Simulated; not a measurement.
System: SnF2, space group P4_2/mnm (No. 136), 6 atoms in the cell, MgH2-136 type type.

```xyz
6
Lattice="5.3738 0.0000 0.0000 0.0000 5.3738 0.0000 0.0000 0.0000 3.8863" Properties=species:S:1:pos:R:3 pbc="T T T"
Sn    2.6869    2.6869    1.9431
Sn    0.0000    0.0000    0.0000
F     3.7103    3.7103    0.0000
F     4.3504    1.0234    1.9431
F     1.6635    1.6635    0.0000
F     1.0234    4.3504    1.9431
```

DFT, r2SCAN+rVV10, plane waves, PAW, no spin polarisation, 6×6×8 k mesh, 500 eV cutoff, Fermi-Dirac smearing of 0.03 eV.

What will the density of states look like?

There is a gap; over the k points computed it is 2.66 eV (indirect; the smallest direct gap is 2.93 eV). The upper group of valence states starts about 8.0 eV under the valence-band top, with a gap beneath it; it holds about 28 electrons a cell. Within the window shown, the tallest peak of the filled states lies 4.2 eV under the valence-band top, at about 16 states per eV and cell.

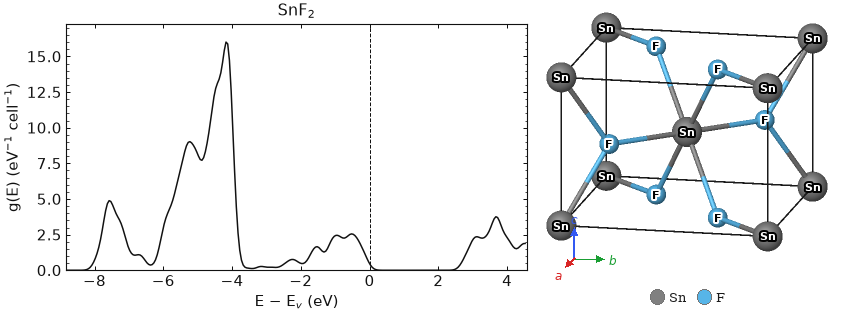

Density of states, beside the structure. Energies are counted from the top of the valence band. The curve is built from the levels of the k mesh with Gaussians 0.3 eV wide, which also blur the band edges.

Time and hardware: the r2SCAN+rVV10 single point behind this (6 atoms in its input) took 16 s (wall time) on 2 threads of Arm Neoverse V2. The command was `dft run input.yaml --threads 2 --pin off --max-ram 2211MiB --backend cpu --events-out ev --progress --plain --runs-dir out`. The host was shared, so the time is rough. The program was a development build.
